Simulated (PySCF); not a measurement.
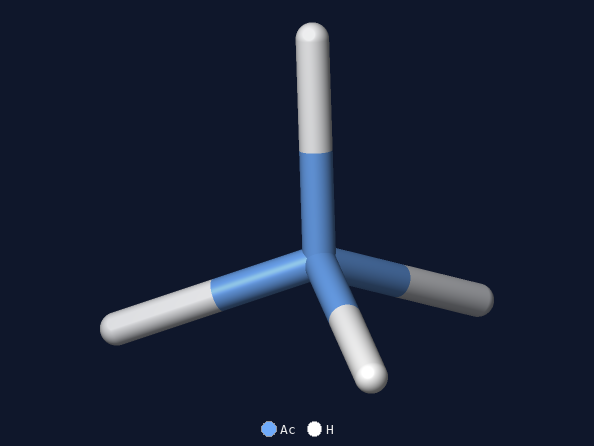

Charge −1, singlet. Computed geometry: PBE0/RSC97/def2-TZVP with core potentials optimisation. Method: RKS-based PBE0, Ac Stuttgart RSC 1997 with ECP60, H def2-TZVP; scalar-relativistic core potentials; density fitting (PySCF 2.14.0).

Q: What is the HOMO energy (Kohn–Sham orbital)?

A: −2.09 eV.

Q: Estimate the mean static polarisability.

A: 89.8 bohr³.

The search tried a few shapes and spins; others may lie lower.

The PySCF run behind this (5 atoms in its input) took 20 s (wall time) on 4 threads (processor not recorded).
